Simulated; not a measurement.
# Molecular dynamics, with input and output: CH4Cl2Sn (part 1 of 3)

The run: molecular dynamics of CH4Cl2Sn. Method and program: RKS B3LYP-D4/def2-SVP.

It belongs to a series of runs on one base structure; here: dynamics from the highest image of the converged band. Figures and captions count atoms from 1; the log counts them from 0 in places.

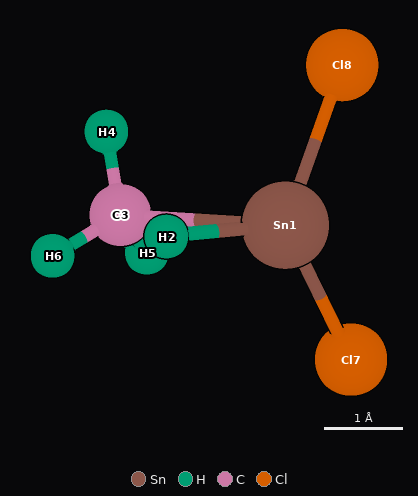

Figure 1. The starting structure (ball-and-stick view, seen at a tilt; atoms are numbered from 1 in the order of the input). Sticks mark near contacts.

The input:
```yaml
crystal:
  periodic: [false, false, false]
  atoms:
    - { symbol: Sn, position_ang: [-0.316317, -0.020237, 0.598249] }
    - { symbol: H, position_ang: [0.747889, 0.034774, 1.919091] }
    - { symbol: C, position_ang: [2.123679, 0.010014, 0.438731] }
    - { symbol: H, position_ang: [2.401286, -1.040883, 0.283751] }
    - { symbol: H, position_ang: [2.191158, 0.610914, -0.481115] }
    - { symbol: H, position_ang: [2.703319, 0.479438, 1.244713] }
    - { symbol: Cl, position_ang: [-0.581801, 1.874706, -0.800337] }
    - { symbol: Cl, position_ang: [-0.464415, -1.948726, -0.768383] }
basis:
  gaussian: { orbitals: def2-SVP }
hamiltonian:
  xc: b3lyp
  dispersion: d4
md:
  timestep: 0.5
  n_steps: 200
  ensemble: nve
  temperature: 100.0
  initial_velocities: maxwell_boltzmann
  seed: 6863
```

Launch command:
```bash
dft run input.yaml --threads 2 --pin off --max-ram 3072MiB --backend cpu --events-out ev --progress --plain --runs-dir out
```

The program's output:
```
Engine: dft, aarch64-unknown-linux-gnu
Functional definition: B3LYP
  parameter a0 = 0.2
  parameter ax = 0.72
  parameter ac = 0.81
  exchange = (1 - a0 - ax)*slater_x + ax*b88_x + a0*exact_x
  correlation = (1 - ac)*vwn_rpa_c + ac*lyp_c
1090 factors; integrals over basis functions are off by at most 4.2e-4 eV
mean field evaluation 1: about -31963.3998 eV, gradient 5.6e1 eV
mean field evaluation 2: about -31939.0956 eV, gradient 9.1e1 eV
mean field evaluation 4: about -31972.0943 eV, gradient 1.3e1 eV
mean field evaluation 8: about -31972.7237 eV, gradient 2.5e-1 eV
mean field evaluation 16: about -31972.7239 eV, gradient 3.0e-5 eV
mean field -31972.72388855 eV, -1174.9759310134 hartree, gradient 3.1e-5 eV, S^2 0.000000; 0 other end points of the search recorded, 0 dependent functions left out
the calculation of the forces begins
reference -31972.72413214 eV, -1174.9759399654 hartree; 33, 33 occupied and 63, 63 virtual orbitals, 1090 factors
md step     0: t =     0.00 fs  T =   100.0 K  F+E_penalty+E_count = -31973.07253123 eV  E_kin = 0.077556 eV  conserved = -31972.99497523 eV  (29 SCF iters)
these checks for a lower state are left out or cut short: starts, cluster_reference, orbital_swaps, neighbouring_geometries, increment
1090 factors; integrals over basis functions are off by at most 4.2e-4 eV
mean field -31972.72352128 eV, -1174.9759175167 hartree, gradient 1.7e-5 eV, S^2 0.000000; 0 other end points of the search recorded, 0 dependent functions left out
the calculation of the forces begins
reference -31972.72376489 eV, -1174.9759264692 hartree; 33, 33 occupied and 63, 63 virtual orbitals, 1090 factors
md step     1: t =     0.50 fs  T =    99.4 K  F+E_penalty+E_count = -31973.07203524 eV  E_kin = 0.077065 eV  conserved = -31972.99496975 eV  (27 SCF iters)
[... from here on the SCF iterations and repeated set-up lines of each step are left out, up to the last step ...]
md step     2: t =     1.00 fs  T =    97.6 K  F+E_penalty+E_count = -31973.07068190 eV  E_kin = 0.075729 eV  conserved = -31972.99495298 eV  (27 SCF iters)
md step     3: t =     1.50 fs  T =    95.2 K  F+E_penalty+E_count = -31973.06873764 eV  E_kin = 0.073808 eV  conserved = -31972.99492949 eV  (27 SCF iters)
md step     4: t =     2.00 fs  T =    92.4 K  F+E_penalty+E_count = -31973.06657315 eV  E_kin = 0.071667 eV  conserved = -31972.99490569 eV  (27 SCF iters)
md step     5: t =     2.50 fs  T =    89.8 K  F+E_penalty+E_count = -31973.06456286 eV  E_kin = 0.069675 eV  conserved = -31972.99488779 eV  (27 SCF iters)
md step     6: t =     3.00 fs  T =    87.8 K  F+E_penalty+E_count = -31973.06299080 eV  E_kin = 0.068111 eV  conserved = -31972.99487930 eV  (26 SCF iters)
md step     7: t =     3.50 fs  T =    86.5 K  F+E_penalty+E_count = -31973.06199383 eV  E_kin = 0.067113 eV  conserved = -31972.99488047 eV  (27 SCF iters)
md step     8: t =     4.00 fs  T =    86.0 K  F+E_penalty+E_count = -31973.06155737 eV  E_kin = 0.066669 eV  conserved = -31972.99488825 eV  (26 SCF iters)
md step     9: t =     4.50 fs  T =    86.0 K  F+E_penalty+E_count = -31973.06156268 eV  E_kin = 0.066665 eV  conserved = -31972.99489750 eV  (27 SCF iters)
md step    10: t =     5.00 fs  T =    86.3 K  F+E_penalty+E_count = -31973.06186697 eV  E_kin = 0.066964 eV  conserved = -31972.99490281 eV  (26 SCF iters)
md step    11: t =     5.50 fs  T =    87.0 K  F+E_penalty+E_count = -31973.06238802 eV  E_kin = 0.067488 eV  conserved = -31972.99490029 eV  (26 SCF iters)
md step    12: t =     6.00 fs  T =    88.0 K  F+E_penalty+E_count = -31973.06316553 eV  E_kin = 0.068277 eV  conserved = -31972.99488869 eV  (26 SCF iters)
md step    13: t =     6.50 fs  T =    89.6 K  F+E_penalty+E_count = -31973.06438045 eV  E_kin = 0.069511 eV  conserved = -31972.99486966 eV  (27 SCF iters)
md step    14: t =     7.00 fs  T =    92.2 K  F+E_penalty+E_count = -31973.06632977 eV  E_kin = 0.071483 eV  conserved = -31972.99484677 eV  (27 SCF iters)
md step    15: t =     7.50 fs  T =    96.1 K  F+E_penalty+E_count = -31973.06937048 eV  E_kin = 0.074546 eV  conserved = -31972.99482398 eV  (26 SCF iters)
md step    16: t =     8.00 fs  T =   101.9 K  F+E_penalty+E_count = -31973.07385877 eV  E_kin = 0.079055 eV  conserved = -31972.99480342 eV  (27 SCF iters)
md step    17: t =     8.50 fs  T =   110.0 K  F+E_penalty+E_count = -31973.08011555 eV  E_kin = 0.085331 eV  conserved = -31972.99478419 eV  (26 SCF iters)
md step    18: t =     9.00 fs  T =   120.8 K  F+E_penalty+E_count = -31973.08844080 eV  E_kin = 0.093679 eV  conserved = -31972.99476168 eV  (27 SCF iters)
md step    19: t =     9.50 fs  T =   134.7 K  F+E_penalty+E_count = -31973.09918623 eV  E_kin = 0.104458 eV  conserved = -31972.99472822 eV  (27 SCF iters)
md step    20: t =    10.00 fs  T =   152.4 K  F+E_penalty+E_count = -31973.11287603 eV  E_kin = 0.118202 eV  conserved = -31972.99467443 eV  (28 SCF iters)
md step    21: t =    10.50 fs  T =   175.1 K  F+E_penalty+E_count = -31973.13035338 eV  E_kin = 0.135762 eV  conserved = -31972.99459113 eV  (30 SCF iters)
md step    22: t =    11.00 fs  T =   204.3 K  F+E_penalty+E_count = -31973.15292556 eV  E_kin = 0.158455 eV  conserved = -31972.99447043 eV  (28 SCF iters)
md step    23: t =    11.50 fs  T =   242.6 K  F+E_penalty+E_count = -31973.18248862 eV  E_kin = 0.188182 eV  conserved = -31972.99430616 eV  (27 SCF iters)
md step    24: t =    12.00 fs  T =   293.4 K  F+E_penalty+E_count = -31973.22162766 eV  E_kin = 0.227535 eV  conserved = -31972.99409296 eV  (32 SCF iters)
md step    25: t =    12.50 fs  T =   360.9 K  F+E_penalty+E_count = -31973.27370483 eV  E_kin = 0.279883 eV  conserved = -31972.99382169 eV  (31 SCF iters, 3 dispersion substeps)
md step    26: t =    13.00 fs  T =   450.6 K  F+E_penalty+E_count = -31973.34296949 eV  E_kin = 0.349482 eV  conserved = -31972.99348767 eV  (32 SCF iters, 3 dispersion substeps)
md step    27: t =    13.50 fs  T =   569.4 K  F+E_penalty+E_count = -31973.43470373 eV  E_kin = 0.441619 eV  conserved = -31972.99308500 eV  (31 SCF iters, 3 dispersion substeps)
md step    28: t =    14.00 fs  T =   725.7 K  F+E_penalty+E_count = -31973.55541193 eV  E_kin = 0.562788 eV  conserved = -31972.99262413 eV  (32 SCF iters, 3 dispersion substeps)
md step    29: t =    14.50 fs  T =   929.2 K  F+E_penalty+E_count = -31973.71281964 eV  E_kin = 0.720652 eV  conserved = -31972.99216785 eV  (32 SCF iters, 3 dispersion substeps)
md step    30: t =    15.00 fs  T =  1190.1 K  F+E_penalty+E_count = -31973.91493316 eV  E_kin = 0.923023 eV  conserved = -31972.99191007 eV  (31 SCF iters, 3 dispersion substeps)
md step    31: t =    15.50 fs  T =  1514.8 K  F+E_penalty+E_count = -31974.16713958 eV  E_kin = 1.174847 eV  conserved = -31972.99229273 eV  (30 SCF iters, 3 dispersion substeps)
md step    32: t =    16.00 fs  T =  1898.0 K  F+E_penalty+E_count = -31974.46620473 eV  E_kin = 1.472038 eV  conserved = -31972.99416700 eV  (30 SCF iters, 3 dispersion substeps)
md step    33: t =    16.50 fs  T =  2307.8 K  F+E_penalty+E_count = -31974.78873520 eV  E_kin = 1.789818 eV  conserved = -31972.99891692 eV  (29 SCF iters, 3 dispersion substeps)
md step    34: t =    17.00 fs  T =  2661.8 K  F+E_penalty+E_count = -31975.07265146 eV  E_kin = 2.064420 eV  conserved = -31973.00823129 eV  (29 SCF iters, 3 dispersion substeps)
md step    35: t =    17.50 fs  T =  2805.4 K  F+E_penalty+E_count = -31975.19786599 eV  E_kin = 2.175740 eV  conserved = -31973.02212578 eV  (28 SCF iters, 3 dispersion substeps)
md step    36: t =    18.00 fs  T =  2539.1 K  F+E_penalty+E_count = -31975.00141828 eV  E_kin = 1.969244 eV  conserved = -31973.03217442 eV  (29 SCF iters, 3 dispersion substeps)
md step    37: t =    18.50 fs  T =  1814.3 K  F+E_penalty+E_count = -31974.42281194 eV  E_kin = 1.407122 eV  conserved = -31973.01568992 eV  (30 SCF iters, 3 dispersion substeps)
md step    38: t =    19.00 fs  T =  1072.8 K  F+E_penalty+E_count = -31973.80280859 eV  E_kin = 0.832030 eV  conserved = -31972.97077890 eV  (30 SCF iters, 3 dispersion substeps)
md step    39: t =    19.50 fs  T =  1074.5 K  F+E_penalty+E_count = -31973.79810747 eV  E_kin = 0.833357 eV  conserved = -31972.96475096 eV  (30 SCF iters, 3 dispersion substeps)
md step    40: t =    20.00 fs  T =  1909.7 K  F+E_penalty+E_count = -31974.48994969 eV  E_kin = 1.481098 eV  conserved = -31973.00885139 eV  (30 SCF iters, 3 dispersion substeps)
md step    41: t =    20.50 fs  T =  2859.0 K  F+E_penalty+E_count = -31975.24937111 eV  E_kin = 2.217301 eV  conserved = -31973.03207011 eV  (28 SCF iters, 3 dispersion substeps)
md step    42: t =    21.00 fs  T =  3380.4 K  F+E_penalty+E_count = -31975.64690707 eV  E_kin = 2.621713 eV  conserved = -31973.02519431 eV  (28 SCF iters, 3 dispersion substeps)
md step    43: t =    21.50 fs  T =  3452.5 K  F+E_penalty+E_count = -31975.68927460 eV  E_kin = 2.677601 eV  conserved = -31973.01167331 eV  (28 SCF iters, 3 dispersion substeps)
md step    44: t =    22.00 fs  T =  3258.7 K  F+E_penalty+E_count = -31975.52949797 eV  E_kin = 2.527344 eV  conserved = -31973.00215401 eV  (29 SCF iters, 3 dispersion substeps)
md step    45: t =    22.50 fs  T =  2958.5 K  F+E_penalty+E_count = -31975.29167095 eV  E_kin = 2.294479 eV  conserved = -31972.99719158 eV  (28 SCF iters, 3 dispersion substeps)
md step    46: t =    23.00 fs  T =  2642.1 K  F+E_penalty+E_count = -31975.04414622 eV  E_kin = 2.049115 eV  conserved = -31972.99503080 eV  (29 SCF iters, 3 dispersion substeps)
md step    47: t =    23.50 fs  T =  2351.3 K  F+E_penalty+E_count = -31974.81777848 eV  E_kin = 1.823539 eV  conserved = -31972.99423921 eV  (29 SCF iters, 3 dispersion substeps)
md step    48: t =    24.00 fs  T =  2102.8 K  F+E_penalty+E_count = -31974.62486422 eV  E_kin = 1.630841 eV  conserved = -31972.99402321 eV  (30 SCF iters, 3 dispersion substeps)
md step    49: t =    24.50 fs  T =  1901.7 K  F+E_penalty+E_count = -31974.46888218 eV  E_kin = 1.474905 eV  conserved = -31972.99397734 eV  (30 SCF iters, 3 dispersion substeps)
md step    50: t =    25.00 fs  T =  1747.5 K  F+E_penalty+E_count = -31974.34920049 eV  E_kin = 1.355319 eV  conserved = -31972.99388148 eV  (30 SCF iters, 3 dispersion substeps)
md step    51: t =    25.50 fs  T =  1640.9 K  F+E_penalty+E_count = -31974.26636012 eV  E_kin = 1.272645 eV  conserved = -31972.99371533 eV  (30 SCF iters, 3 dispersion substeps)
md step    52: t =    26.00 fs  T =  1584.9 K  F+E_penalty+E_count = -31974.22270289 eV  E_kin = 1.229196 eV  conserved = -31972.99350685 eV  (30 SCF iters, 3 dispersion substeps)
md step    53: t =    26.50 fs  T =  1583.3 K  F+E_penalty+E_count = -31974.22123297 eV  E_kin = 1.227945 eV  conserved = -31972.99328834 eV  (30 SCF iters, 3 dispersion substeps)
md step    54: t =    27.00 fs  T =  1640.1 K  F+E_penalty+E_count = -31974.26510992 eV  E_kin = 1.272013 eV  conserved = -31972.99309724 eV  (30 SCF iters, 3 dispersion substeps)
md step    55: t =    27.50 fs  T =  1759.0 K  F+E_penalty+E_count = -31974.35718468 eV  E_kin = 1.364210 eV  conserved = -31972.99297456 eV  (30 SCF iters, 3 dispersion substeps)
md step    56: t =    28.00 fs  T =  1942.1 K  F+E_penalty+E_count = -31974.49919689 eV  E_kin = 1.506223 eV  conserved = -31972.99297376 eV  (30 SCF iters, 3 dispersion substeps)
md step    57: t =    28.50 fs  T =  2188.3 K  F+E_penalty+E_count = -31974.69034954 eV  E_kin = 1.697175 eV  conserved = -31972.99317451 eV  (30 SCF iters, 3 dispersion substeps)
md step    58: t =    29.00 fs  T =  2492.8 K  F+E_penalty+E_count = -31974.92686911 eV  E_kin = 1.933350 eV  conserved = -31972.99351885 eV  (29 SCF iters, 3 dispersion substeps)
md step    59: t =    29.50 fs  T =  2856.4 K  F+E_penalty+E_count = -31975.20961888 eV  E_kin = 2.215289 eV  conserved = -31972.99433011 eV  (29 SCF iters, 3 dispersion substeps)
md step    60: t =    30.00 fs  T =  3268.2 K  F+E_penalty+E_count = -31975.53135022 eV  E_kin = 2.534652 eV  conserved = -31972.99669869 eV  (29 SCF iters, 3 dispersion substeps)
md step    61: t =    30.50 fs  T =  3679.2 K  F+E_penalty+E_count = -31975.85507615 eV  E_kin = 2.853430 eV  conserved = -31973.00164627 eV  (27 SCF iters, 3 dispersion substeps)
md step    62: t =    31.00 fs  T =  3997.8 K  F+E_penalty+E_count = -31976.11105920 eV  E_kin = 3.100505 eV  conserved = -31973.01055397 eV  (28 SCF iters, 3 dispersion substeps)
md step    63: t =    31.50 fs  T =  4076.1 K  F+E_penalty+E_count = -31976.18357451 eV  E_kin = 3.161232 eV  conserved = -31973.02234213 eV  (29 SCF iters, 3 dispersion substeps)
md step    64: t =    32.00 fs  T =  3756.5 K  F+E_penalty+E_count = -31975.93995571 eV  E_kin = 2.913412 eV  conserved = -31973.02654345 eV  (29 SCF iters, 3 dispersion substeps)
md step    65: t =    32.50 fs  T =  3080.0 K  F+E_penalty+E_count = -31975.39259269 eV  E_kin = 2.388735 eV  conserved = -31973.00385775 eV  (29 SCF iters, 3 dispersion substeps)
md step    66: t =    33.00 fs  T =  2525.2 K  F+E_penalty+E_count = -31974.92592327 eV  E_kin = 1.958452 eV  conserved = -31972.96747106 eV  (30 SCF iters, 3 dispersion substeps)
md step    67: t =    33.50 fs  T =  2662.5 K  F+E_penalty+E_count = -31975.04061130 eV  E_kin = 2.064937 eV  conserved = -31972.97567465 eV  (30 SCF iters, 3 dispersion substeps)
md step    68: t =    34.00 fs  T =  3369.7 K  F+E_penalty+E_count = -31975.62744856 eV  E_kin = 2.613405 eV  conserved = -31973.01404347 eV  (30 SCF iters, 3 dispersion substeps)
md step    69: t =    34.50 fs  T =  4009.7 K  F+E_penalty+E_count = -31976.13797468 eV  E_kin = 3.109730 eV  conserved = -31973.02824431 eV  (30 SCF iters, 3 dispersion substeps)
md step    70: t =    35.00 fs  T =  4223.8 K  F+E_penalty+E_count = -31976.29582657 eV  E_kin = 3.275798 eV  conserved = -31973.02002885 eV  (30 SCF iters, 3 dispersion substeps)
md step    71: t =    35.50 fs  T =  4060.0 K  F+E_penalty+E_count = -31976.15690539 eV  E_kin = 3.148747 eV  conserved = -31973.00815813 eV  (30 SCF iters, 3 dispersion substeps)
md step    72: t =    36.00 fs  T =  3695.6 K  F+E_penalty+E_count = -31975.86606222 eV  E_kin = 2.866128 eV  conserved = -31972.99993396 eV  (30 SCF iters, 3 dispersion substeps)
md step    73: t =    36.50 fs  T =  3276.3 K  F+E_penalty+E_count = -31975.53644277 eV  E_kin = 2.540966 eV  conserved = -31972.99547649 eV  (31 SCF iters, 3 dispersion substeps)
md step    74: t =    37.00 fs  T =  2890.7 K  F+E_penalty+E_count = -31975.23570749 eV  E_kin = 2.241903 eV  conserved = -31972.99380476 eV  (31 SCF iters, 3 dispersion substeps)
md step    75: t =    37.50 fs  T =  2559.9 K  F+E_penalty+E_count = -31974.97834088 eV  E_kin = 1.985319 eV  conserved = -31972.99302217 eV  (31 SCF iters, 3 dispersion substeps)
md step    76: t =    38.00 fs  T =  2293.2 K  F+E_penalty+E_count = -31974.77132848 eV  E_kin = 1.778527 eV  conserved = -31972.99280181 eV  (31 SCF iters, 3 dispersion substeps)
md step    77: t =    38.50 fs  T =  2101.6 K  F+E_penalty+E_count = -31974.62278048 eV  E_kin = 1.629913 eV  conserved = -31972.99286717 eV  (31 SCF iters, 3 dispersion substeps)
md step    78: t =    39.00 fs  T =  1985.4 K  F+E_penalty+E_count = -31974.53270777 eV  E_kin = 1.539777 eV  conserved = -31972.99293092 eV  (31 SCF iters, 3 dispersion substeps)
md step    79: t =    39.50 fs  T =  1943.4 K  F+E_penalty+E_count = -31974.50017877 eV  E_kin = 1.507260 eV  conserved = -31972.99291925 eV  (27 SCF iters, 3 dispersion substeps)
md step    80: t =    40.00 fs  T =  1975.9 K  F+E_penalty+E_count = -31974.52527393 eV  E_kin = 1.532423 eV  conserved = -31972.99285081 eV  (31 SCF iters, 3 dispersion substeps)
md step    81: t =    40.50 fs  T =  2083.8 K  F+E_penalty+E_count = -31974.60891770 eV  E_kin = 1.616135 eV  conserved = -31972.99278307 eV  (31 SCF iters, 3 dispersion substeps)
md step    82: t =    41.00 fs  T =  2268.3 K  F+E_penalty+E_count = -31974.75199403 eV  E_kin = 1.759201 eV  conserved = -31972.99279324 eV  (31 SCF iters, 3 dispersion substeps)
md step    83: t =    41.50 fs  T =  2528.6 K  F+E_penalty+E_count = -31974.95404408 eV  E_kin = 1.961045 eV  conserved = -31972.99299933 eV  (31 SCF iters, 3 dispersion substeps)
md step    84: t =    42.00 fs  T =  2858.6 K  F+E_penalty+E_count = -31975.21067700 eV  E_kin = 2.217023 eV  conserved = -31972.99365378 eV  (31 SCF iters, 3 dispersion substeps)
md step    85: t =    42.50 fs  T =  3240.9 K  F+E_penalty+E_count = -31975.50843611 eV  E_kin = 2.513550 eV  conserved = -31972.99488564 eV  (31 SCF iters, 3 dispersion substeps)
md step    86: t =    43.00 fs  T =  3655.2 K  F+E_penalty+E_count = -31975.83212444 eV  E_kin = 2.834815 eV  conserved = -31972.99730902 eV  (31 SCF iters, 3 dispersion substeps)
md step    87: t =    43.50 fs  T =  4063.6 K  F+E_penalty+E_count = -31976.15398056 eV  E_kin = 3.151548 eV  conserved = -31973.00243239 eV  (31 SCF iters, 3 dispersion substeps)
md step    88: t =    44.00 fs  T =  4368.3 K  F+E_penalty+E_count = -31976.39949715 eV  E_kin = 3.387886 eV  conserved = -31973.01161130 eV  (31 SCF iters, 3 dispersion substeps)
```

A run of the B3LYP-D4/def2-SVP dynamics calculation behind this (8 atoms in its input) needed 8.6 min of wall time on 2 threads of Intel Xeon Platinum 8375C (Ice Lake), with a peak memory of 0.24 GiB. The host was shared, so the time is rough. The program was a development build.
